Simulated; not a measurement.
# CoSi2/ZnS/CoSi2: the effect of an inserted layer, part 6 of 6

The clean CoSi2/ZnS/CoSi2 junction against two with a changed interface. Both electrodes are CoSi2 fluorite(111); the barrier is ZnS wurtzite(0001) (whole bilayers). In the first transport cell, after relaxation, the nearest pair of electrode and barrier is Si–S at 2.33 Å, along the normal, at the lower face and Si–Zn at 2.50 Å, along the normal, at the upper one. Added layers are forced onto the same net, whatever their own spacing. All share a net of side 3.79 Å, which strains the lower electrode by +0.0 % and the barrier by -1.6 %, against typed lattice constants near PBE's. The first steps treat the bulk electrodes alone.

PBE DFT, plane waves, PAW files (the session's first sound run).

So far, transmission at the Fermi level (a spin, zone mean): step 4 (T(E) of the junction, inserted clean, atomic planes in the barrier 4) 0.0450; step 5 (conductance, inserted clean, atomic planes in the barrier 4) 0.0335; step 7 (T(E) of the junction, inserted 1 monolayer of Ta at the left face, gap between …) 0.0486; step 8 (conductance, inserted 1 monolayer of Ta at the left face, gap between the …) 0.0467.

## (9) Relaxing the interfaces, 13 atoms, inserted 1 monolayer of Mg at the left face

This step: PBE DFT, plane waves, PAW files.

System of this step: CoSi2/1 monolayer of Mg/ZnS/CoSi2. The cell holds 13 atoms: 6 Si, 2 Co, 1 Mg, 2 S and 2 Zn. Its edges and angles: a = 3.790 Å, b = 3.790 Å, c = 32.401 Å, α = 90.0°, β = 90.0°, γ = 120.0°. Vacuum lies along c.

The new interface needs a relaxation of its own, since bond lengths at the faces set the dipole and the overlap. A short slab in vacuum serves: only the barrier and the layers next to it are taken over, and later cells can add or drop layers in the barrier's middle. The dipole correction removes the field that unlike faces would set up across the vacuum.

input.yaml

```yaml
crystal:
  lattice:
    - [3.79, 0.0, 0.0]
    - [-1.895, 3.2822362803, 0.0]
    - [0.0, 0.0, 32.4012274673]
  atoms:
    - { symbol: Si, position: [0.33333333, 0.66666667, 0.2469042263] }
    - { symbol: Si, position: [0.0, 0.0, 0.294659365] }
    - { symbol: Co, position: [0.33333333, 0.66666667, 0.3185369344] }
    - { symbol: Si, position: [0.66666667, 0.33333333, 0.3424145037] }
    - { symbol: Mg, position: [0.0, 0.0, 0.3840151489] }
    - { symbol: S, position: [0.0, 0.0, 0.4614813499] }
    - { symbol: Zn, position: [0.33333333, 0.66666667, 0.4856963854] }
    - { symbol: S, position: [0.33333333, 0.66666667, 0.5599164535] }
    - { symbol: Zn, position: [0.0, 0.0, 0.5841314889] }
    - { symbol: Si, position: [0.0, 0.0, 0.6575854963] }
    - { symbol: Co, position: [0.33333333, 0.66666667, 0.6814630656] }
    - { symbol: Si, position: [0.66666667, 0.33333333, 0.705340635] }
    - { symbol: Si, position: [0.33333333, 0.66666667, 0.7530957737] }
kpoints:
  mp_grid: { grid: [8, 8, 1] }
scf:
  occupations: { method: fermi_dirac, width: 0.1 }
  max_iter: 150
hamiltonian:
  xc: pbe
efield:
  axis: 3
  dipole_correction: true
relax:
  f_tol: 0.04
  max_steps: 60
output:
  forces: true
```

Run with:

```console
> dft run input.yaml --threads 8 --pin off --max-ram 24576MiB --backend cpu --events-out ev --progress --plain --runs-dir out
```

Numbers of over 12 decimals in the logs are rounded to 6 here.

Output:

```text
[...]
Crystal: 13 atoms, lattice volume = 403.061 Å³
Basis set: ecut = 420 eV, 7897 PW (Γ), exchange–correlation on 54×54×450 points (8 copies of the dense FFT grid, shifted against one another)
Bands: 65, of which v1, the nominal top of the filled ones, is band 52 counted from 1 (51 counted from 0)
Symmetry: 6 space group operations
[...]
- { symbol: S, position: [0.333333, 0.666667, 0.557914] }
    - { symbol: Zn, position: [5.693451482568258e-18, 3.0657046444598235e-18, 0.584974] }
    - { symbol: Si, position: [5.693451482568224e-18, 3.0657046444598185e-18, 0.661735] }
    - { symbol: Co, position: [0.333333, 0.666667, 0.680587] }
    - { symbol: Si, position: [0.666667, 0.333333, 0.706891] }
    - { symbol: Si, position: [0.333333, 0.666667, 0.749973] }
[key lines of the parts left out:]
SCF converged after 7 iterations
Free energy (F): -24435.558914 eV
Fermi energy:    2.741571 eV
Dipole field:    D = -0.005423 V/Å  (p = -0.012080 e·Å, saw-weighted, corrected)
Work function:   Φ+ = 4.8755 eV   Φ− = 4.6998 eV
```

Wall time 27 s (8 threads of Intel Xeon Platinum 8259CL at 2.50GHz (Skylake/Cascade Lake), shared host); peak memory 1.4 GiB; 3.1 min of CPU time.

The steps of the relaxation:

```tsv
step	energy less that of the first step (eV)	largest force component (eV/Å)
1	0.0000	1.3223
2	-0.2889	0.9272
3	-0.5130	0.5821
4	-0.5725	0.2078
5	-0.5795	0.0652
6	-0.5807	0.0327
```

Forces are held to the 6 operations that the run works with; a distortion that breaks them can't arise in this run.

The atoms that moved most (Å):

```tsv
atom	dx	dy	dz	length
Co3	0.000	0.000	0.279	0.279
Si2	0.000	0.000	-0.226	0.226
Si4	0.000	0.000	-0.188	0.188
Si1	0.000	0.000	0.169	0.169
Si10	0.000	0.000	0.134	0.134
Si13	0.000	0.000	-0.101	0.101
S6	0.000	0.000	-0.070	0.070
S8	0.000	0.000	-0.065	0.065
```

The largest force component on a free atom ends at 0.033 eV/Å. The work functions of the outer faces are 4.70 and 4.88 eV.

## (10) The open system: T(E), inserted 1 monolayer of Mg at the left face, gap between the electrodes 10.53 Å

This step: PBE DFT, plane waves, PAW files; ballistic transmission by layer matching between semi-infinite leads.

System of this step: CoSi2/1 monolayer of Mg/ZnS/CoSi2. The cell holds 57 atoms: 18 Co, 34 Si, 1 Mg, 2 S and 2 Zn. Its edges and angles: a = 3.790 Å, b = 3.790 Å, c = 74.918 Å, α = 90.0°, β = 90.0°, γ = 120.0°. Regions: left electrode, 26 atoms (9 Co and 17 Si); barrier, 5 atoms (1 Mg, 2 S and 2 Zn); right electrode, 26 atoms (17 Si and 9 Co). Vacuum lies along c.

A wide window again for the changed junction, to set beside the clean one.

input.yaml

```yaml
crystal:
  lattice:
    - [3.79, 0.0, 0.0]
    - [-1.895, 3.2822362803, 0.0]
    - [0.0, 0.0, 74.9180422708]
  atoms:
    - { symbol: Co, position: [0.66666667, 0.33333333, 0.0934354367] }
    - { symbol: Si, position: [0.0, 0.0, 0.1037269826] }
    - { symbol: Si, position: [0.66666667, 0.33333333, 0.1244108281] }
    - { symbol: Co, position: [0.0, 0.0, 0.1347023739] }
    - { symbol: Si, position: [0.33333333, 0.66666667, 0.1449939198] }
    - { symbol: Si, position: [0.0, 0.0, 0.1656777652] }
    - { symbol: Co, position: [0.33333333, 0.66666667, 0.1759693111] }
    - { symbol: Si, position: [0.66666667, 0.33333333, 0.1862608569] }
    - { symbol: Si, position: [0.33333333, 0.66666667, 0.2069447024] }
    - { symbol: Co, position: [0.66666667, 0.33333333, 0.2172362482] }
    - { symbol: Si, position: [0.0, 0.0, 0.2275277941] }
    - { symbol: Si, position: [0.66666667, 0.33333333, 0.2482116396] }
    - { symbol: Co, position: [0.0, 0.0, 0.2585031854] }
    - { symbol: Si, position: [0.33333333, 0.66666667, 0.2687947312] }
    - { symbol: Si, position: [0.0, 0.0, 0.2894785767] }
    - { symbol: Co, position: [0.33333333, 0.66666667, 0.2997701226] }
    - { symbol: Si, position: [0.66666667, 0.33333333, 0.3100616684] }
    - { symbol: Si, position: [0.33333333, 0.66666667, 0.3307455139] }
    - { symbol: Co, position: [0.66666667, 0.33333333, 0.3410370597] }
    - { symbol: Si, position: [0.0, 0.0, 0.3513286056] }
    - { symbol: Si, position: [0.66666667, 0.33333333, 0.3720124511] }
    - { symbol: Co, position: [0.0, 0.0, 0.3823039969] }
    - { symbol: Si, position: [0.33333333, 0.66666667, 0.3925955427] }
    - { symbol: Si, position: [0.0, 0.0, 0.4132793882] }
    - { symbol: Co, position: [0.33333333, 0.66666667, 0.4235709341] }
    - { symbol: Si, position: [0.66666667, 0.33333333, 0.4276631625] }
    - { symbol: Mg, position: [0.0, 0.0, 0.4482352464] }
    - { symbol: S, position: [0.0, 0.0, 0.4807349018] }
    - { symbol: Zn, position: [0.33333333, 0.66666667, 0.4923099619] }
    - { symbol: S, position: [0.33333333, 0.66666667, 0.5233745335] }
    - { symbol: Zn, position: [0.0, 0.0, 0.5350776639] }
    - { symbol: Si, position: [0.0, 0.0, 0.5682756051] }
    - { symbol: Co, position: [0.33333333, 0.66666667, 0.5764290659] }
    - { symbol: Si, position: [0.66666667, 0.33333333, 0.5867206118] }
    - { symbol: Si, position: [0.33333333, 0.66666667, 0.6074044573] }
    - { symbol: Co, position: [0.66666667, 0.33333333, 0.6176960031] }
    - { symbol: Si, position: [0.0, 0.0, 0.6279875489] }
    - { symbol: Si, position: [0.66666667, 0.33333333, 0.6486713944] }
    - { symbol: Co, position: [0.0, 0.0, 0.6589629403] }
    - { symbol: Si, position: [0.33333333, 0.66666667, 0.6692544861] }
    - { symbol: Si, position: [0.0, 0.0, 0.6899383316] }
    - { symbol: Co, position: [0.33333333, 0.66666667, 0.7002298774] }
    - { symbol: Si, position: [0.66666667, 0.33333333, 0.7105214233] }
    - { symbol: Si, position: [0.33333333, 0.66666667, 0.7312052688] }
    - { symbol: Co, position: [0.66666667, 0.33333333, 0.7414968146] }
    - { symbol: Si, position: [0.0, 0.0, 0.7517883604] }
    - { symbol: Si, position: [0.66666667, 0.33333333, 0.7724722059] }
    - { symbol: Co, position: [0.0, 0.0, 0.7827637518] }
    - { symbol: Si, position: [0.33333333, 0.66666667, 0.7930552976] }
    - { symbol: Si, position: [0.0, 0.0, 0.8137391431] }
    - { symbol: Co, position: [0.33333333, 0.66666667, 0.8240306889] }
    - { symbol: Si, position: [0.66666667, 0.33333333, 0.8343222348] }
    - { symbol: Si, position: [0.33333333, 0.66666667, 0.8550060802] }
    - { symbol: Co, position: [0.66666667, 0.33333333, 0.8652976261] }
    - { symbol: Si, position: [0.0, 0.0, 0.8755891719] }
    - { symbol: Si, position: [0.66666667, 0.33333333, 0.8962730174] }
    - { symbol: Co, position: [0.0, 0.0, 0.9065645633] }
kpoints:
  mp_grid: { grid: [8, 8, 1] }
scf:
  occupations: { method: fermi_dirac, width: 0.1 }
  max_iter: 150
hamiltonian:
  xc: pbe
output:
  transmission:
    kmesh: [12, 12]
    e_range: [-2.5, 2.5]
    de: 0.1
    leads: [[11, 14], [43, 46]]
  dos: { projected: true, e_range: [-6, 5], de: 0.05 }
  write_potential: true
  write_density: true
  volumetric_format: npy
```

Output:

```text
[...]
Crystal: 57 atoms, lattice volume = 931.956 Å³
Basis set: ecut = 420 eV, 18239 PW (Γ)
Bands: 301, of which v1, the nominal top of the filled ones, is band 244 counted from 1 (243 counted from 0)
Symmetry: 6 space group operations
[...]
k-points: 10 of 64 (time reversal used)
[...]
--- Transmission ---
  basis      : 109 plane waves across, 69 finite elements along
  points     : 19, standing for a mesh of 12 x 12
[...]
channels       : 1.270833e0 a spin
[...]
slowest decay  : 0.1536 /Å at (0.4167, 0.0833)
[...]
channels       : 1.270833e0 a spin
[...]
slowest decay  : 0.1535 /Å at (0.4167, 0.0833)
  junction   : crystal 0 to crystal 1, 20.91 to 54.01 Å
    transmission   : 1.966902e-3 a spin
[...]
[key lines of the parts left out:]
SCF converged after 12 iterations
Free energy (F): -124277.033613 eV
Fermi energy:    9.262307 eV
```

It took 4.3 min on 8 threads; peak memory 10 GiB; 31 min of CPU time.

One spin. Transmission, zone mean against energy, zero at the Fermi level:

```tsv
energy (eV)	transmission, zone mean
-2.5000	0.111
-2.3000	0.0925
-2.2000	0.105
-2.0000	0.0329
-1.8000	0.0243
-1.5000	0.0107
-1.3000	0.0127
-1.0000	0.00860
-0.8000	0.00708
-0.5000	0.00464
-0.3000	0.00208
0.0000	0.00197
0.2000	0.00225
0.5000	0.00280
0.7000	0.00283
1.0000	0.00329
1.2000	0.0436
1.5000	0.0296
1.7000	0.0487
2.0000	0.0832
2.2000	0.104
2.5000	0.252
```

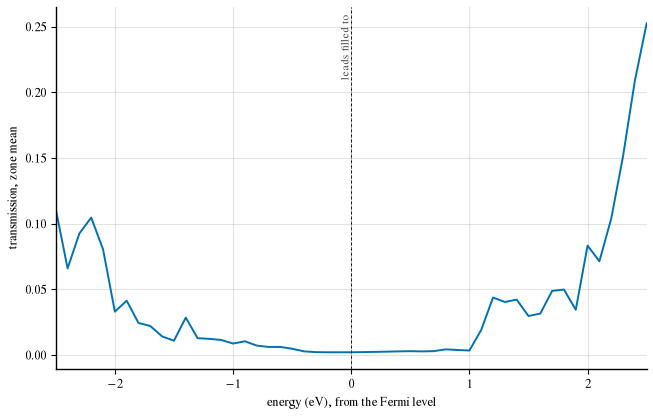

Transmission, zone mean against energy.

At the Fermi level the transmission is 0.0020, as a zone mean for one spin on this coarse mesh. In the worse lead the potential repeats within 8.1 meV, which the program lets pass.

## (11) Conductance on a fine mesh, inserted 1 monolayer of Mg at the left face, gap between the electrodes 10.53 Å

The conductance of the changed junction, on the mesh and energies of the first conductance run.

input.yaml: that of step 10 with these lines changed.

```diff
@@ -72,9 +72,5 @@
   transmission:
-    kmesh: [12, 12]
-    e_range: [-2.5, 2.5]
-    de: 0.1
+    kmesh: [24, 24]
+    e_range: [-0.26, 0.27]
+    de: 0.0375
     leads: [[11, 14], [43, 46]]
-  dos: { projected: true, e_range: [-6, 5], de: 0.05 }
-  write_potential: true
-  write_density: true
-  volumetric_format: npy
```

Output:

```text
[...]
Crystal: 57 atoms, lattice volume = 931.956 Å³
Basis set: ecut = 420 eV, 18239 PW (Γ)
Bands: 301, of which v1, the nominal top of the filled ones, is band 244 counted from 1 (243 counted from 0)
Symmetry: 6 space group operations
[...]
k-points: 10 of 64 (time reversal used)
[...]
channels       : 1.286458e0 a spin
[...]
slowest decay  : 0.0218 /Å at (0.2917, 0.2500)
[...]
filled         : 13.9 meV over the level at which it is neutral
    channels       : 1.286458e0 a spin
[...]
slowest decay  : 0.0172 /Å at (0.2917, 0.2500)
  junction   : crystal 0 to crystal 1, 20.91 to 54.01 Å
    transmission   : 1.990404e-3 a spin
[...]
resistance     : 8.0077e-1 Ω µm² beyond half of each lead's own
[key lines of the parts left out:]
SCF converged after 12 iterations
Free energy (F): -124277.033613 eV
Fermi energy:    9.262307 eV
```

Run time: 5.3 min. Hardware: 8 threads; peak memory 9.6 GiB; 34 min of CPU time.

One spin. The transmission, zone mean by energy, zero at the Fermi level:

```tsv
energy (eV)	transmission, zone mean
-0.260	0.00201
-0.223	0.00199
-0.185	0.00196
-0.147	0.00195
-0.110	0.00195
-0.072	0.00197
-0.035	0.00197
0.003	0.00199
0.040	0.00204
0.077	0.00208
0.115	0.00214
0.152	0.00220
0.190	0.00227
0.228	0.00234
0.265	0.00239
```

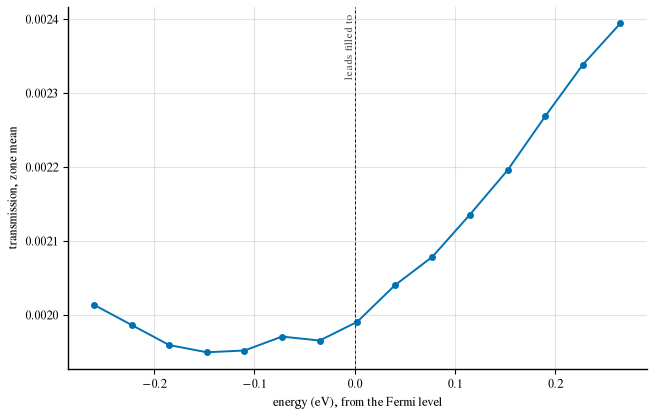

Transmission, zone mean, plotted against energy.

G = 1.2e12 S/m² (1/G = 0.802 Ω µm²), 0.065 times the clean junction. The largest error estimate is 5.2 %, from the mesh across the current. In the worse lead the potential repeats within 8.1 meV, which the program lets pass.

## (12) The runs side by side

This step: Conductance with and without an inserted layer.

No new run: the results side by side.

Ladder, by row:

```tsv
level	run	G (S/m²)	resistance beyond half of each lead's own (Ω µm²)	core seconds
clean	converged	1.91e13	0.05112	1491
1 monolayer of Ta at the left face	converged	3.41e13	0.02809	1854
1 monolayer of Mg at the left face	converged	1.25e12	0.8008	2033
```

## (13) A check of the settings

This step: PBE DFT, plane waves, PAW files; ballistic transmission by layer matching between semi-infinite leads; changed: output.transmission.leads = [[0, 59]].

System of this step: CoSi2/ZnS/CoSi2. The cell holds 56 atoms: 18 Co, 34 Si, 2 S and 2 Zn. Cell: a = 3.790 Å, b = 3.790 Å, c = 73.816 Å, α = 90.0°, β = 90.0°, γ = 120.0°. Regions: left electrode, 26 atoms (9 Co and 17 Si); barrier, 4 atoms (2 S and 2 Zn); right electrode, 26 atoms (17 Si and 9 Co). Vacuum lies along c.

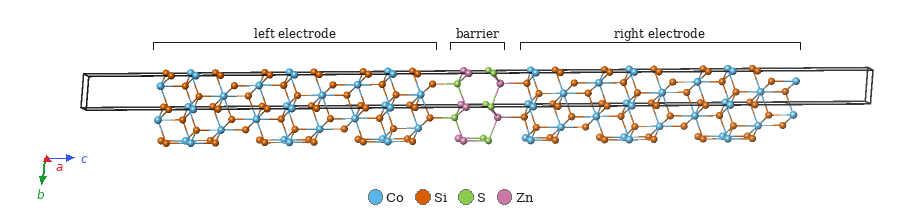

The cell of this step (cobalt blue, silicon orange, sulfur green, zinc pink). 1×2×1 cells are drawn. Some periodic images of atoms are drawn too.

The setting was drawn as a possible misstep, on purpose. Where the input is shown as a difference, that is against the step before, not the twin.

input.yaml

```yaml
crystal:
  lattice:
    - [3.79, 0.0, 0.0]
    - [-1.895, 3.2822362803, 0.0]
    - [0.0, 0.0, 73.8164343054]
  atoms:
    - { symbol: Co, position: [0.66666667, 0.33333333, 0.0948298311] }
    - { symbol: Si, position: [0.0, 0.0, 0.105274964] }
    - { symbol: Si, position: [0.66666667, 0.33333333, 0.1262674872] }
    - { symbol: Co, position: [0.0, 0.0, 0.1367126201] }
    - { symbol: Si, position: [0.33333333, 0.66666667, 0.147157753] }
    - { symbol: Si, position: [0.0, 0.0, 0.1681502762] }
    - { symbol: Co, position: [0.33333333, 0.66666667, 0.1785954091] }
    - { symbol: Si, position: [0.66666667, 0.33333333, 0.189040542] }
    - { symbol: Si, position: [0.33333333, 0.66666667, 0.2100330653] }
    - { symbol: Co, position: [0.66666667, 0.33333333, 0.2204781981] }
    - { symbol: Si, position: [0.0, 0.0, 0.230923331] }
    - { symbol: Si, position: [0.66666667, 0.33333333, 0.2519158543] }
    - { symbol: Co, position: [0.0, 0.0, 0.2623609871] }
    - { symbol: Si, position: [0.33333333, 0.66666667, 0.27280612] }
    - { symbol: Si, position: [0.0, 0.0, 0.2937986433] }
    - { symbol: Co, position: [0.33333333, 0.66666667, 0.3042437761] }
    - { symbol: Si, position: [0.66666667, 0.33333333, 0.314688909] }
    - { symbol: Si, position: [0.33333333, 0.66666667, 0.3356814323] }
    - { symbol: Co, position: [0.66666667, 0.33333333, 0.3461265652] }
    - { symbol: Si, position: [0.0, 0.0, 0.356571698] }
    - { symbol: Si, position: [0.66666667, 0.33333333, 0.3775642213] }
    - { symbol: Co, position: [0.0, 0.0, 0.3880093542] }
    - { symbol: Si, position: [0.33333333, 0.66666667, 0.398454487] }
    - { symbol: Si, position: [0.0, 0.0, 0.4194470103] }
    - { symbol: Co, position: [0.33333333, 0.66666667, 0.4298921432] }
    - { symbol: Si, position: [0.66666667, 0.33333333, 0.4416909178] }
    - { symbol: S, position: [0.66666667, 0.33333333, 0.4732050806] }
    - { symbol: Zn, position: [0.0, 0.0, 0.4845561552] }
    - { symbol: S, position: [0.0, 0.0, 0.5162746882] }
    - { symbol: Zn, position: [0.66666667, 0.33333333, 0.5280644359] }
    - { symbol: Si, position: [0.66666667, 0.33333333, 0.5619030953] }
    - { symbol: Co, position: [0.0, 0.0, 0.5701078568] }
    - { symbol: Si, position: [0.33333333, 0.66666667, 0.5805529897] }
    - { symbol: Si, position: [0.0, 0.0, 0.601545513] }
    - { symbol: Co, position: [0.33333333, 0.66666667, 0.6119906458] }
    - { symbol: Si, position: [0.66666667, 0.33333333, 0.6224357787] }
    - { symbol: Si, position: [0.33333333, 0.66666667, 0.643428302] }
    - { symbol: Co, position: [0.66666667, 0.33333333, 0.6538734348] }
    - { symbol: Si, position: [0.0, 0.0, 0.6643185677] }
    - { symbol: Si, position: [0.66666667, 0.33333333, 0.685311091] }
    - { symbol: Co, position: [0.0, 0.0, 0.6957562239] }
    - { symbol: Si, position: [0.33333333, 0.66666667, 0.7062013567] }
    - { symbol: Si, position: [0.0, 0.0, 0.72719388] }
    - { symbol: Co, position: [0.33333333, 0.66666667, 0.7376390129] }
    - { symbol: Si, position: [0.66666667, 0.33333333, 0.7480841457] }
    - { symbol: Si, position: [0.33333333, 0.66666667, 0.769076669] }
    - { symbol: Co, position: [0.66666667, 0.33333333, 0.7795218019] }
    - { symbol: Si, position: [0.0, 0.0, 0.7899669347] }
    - { symbol: Si, position: [0.66666667, 0.33333333, 0.810959458] }
    - { symbol: Co, position: [0.0, 0.0, 0.8214045909] }
    - { symbol: Si, position: [0.33333333, 0.66666667, 0.8318497238] }
    - { symbol: Si, position: [0.0, 0.0, 0.852842247] }
    - { symbol: Co, position: [0.33333333, 0.66666667, 0.8632873799] }
    - { symbol: Si, position: [0.66666667, 0.33333333, 0.8737325128] }
    - { symbol: Si, position: [0.33333333, 0.66666667, 0.894725036] }
    - { symbol: Co, position: [0.66666667, 0.33333333, 0.9051701689] }
kpoints:
  mp_grid: { grid: [8, 8, 1] }
scf:
  occupations: { method: fermi_dirac, width: 0.1 }
  max_iter: 150
hamiltonian:
  xc: pbe
output:
  transmission: { kmesh: [12, 12], e_range: [-2, 3], de: 0.1, leads: [[0, 59]] }
  dos: { projected: true, e_range: [-6, 5], de: 0.05 }
  write_potential: true
  write_density: true
  volumetric_format: npy
```

Output:

```text
Error: inconsistent input (output.transmission.leads, crystal): the lead [0, 59] names a site that the cell does not have: it has 56, counted from 0.
List the leads and leave barriers out. Name each by two sites of one ion a step apart, counted from 0. A search, which can't tell a lead from a barrier or a film with its gap, finds:
  [10, 13]  Si2Co1, period 3.0916 Å from a height of 17.82 Å
  [42, 45]  Si2Co1, period 3.0916 Å from a height of 52.90 Å
```

The job ended after 0.14 s (8 threads; peak memory 0.13 GiB).

The input was rejected at the start.

The program's message: “Error: inconsistent input (output.transmission.leads, crystal): the lead [0, 59] names a site that the cell does not have: it has 56, counted from 0.”

The change that led to it: output.transmission.leads = [[0, 59]].

## (14) Summary of results

```json
{
 "conductance, clean": "1.9e13 S/m²",
 "conductance, 1 monolayer of Ta at the left face": "3.4e13 S/m²",
 "conductance, 1 monolayer of Mg at the left face": "1.2e12 S/m²"
}
```

In words: With 1 monolayer of Ta at the left face the conductance is 1.8 times that of the clean junction. With 1 monolayer of Mg at the left face the conductance is 0.065 times that of the clean junction. The program's largest error estimate on these conductances is 18 %, from the leads' potential steps. No spin-orbit coupling, phonons, disorder or image charges enter; the interfaces are ordered, one cell wide and lattice-matched by strain. Semilocal gaps are too small, which can bring a band edge of the barrier nearer to the Fermi level than it is.

[Logs are printed without paths, hosts, clocks, repeated set-up lines and the standing remarks that a program may print on its own settings, such as how far it seeks lower states.]

[Hosts, paths, dates, database ids (printed as entryN), source tags and the programs' standing remarks are cut or masked in the printed files.]
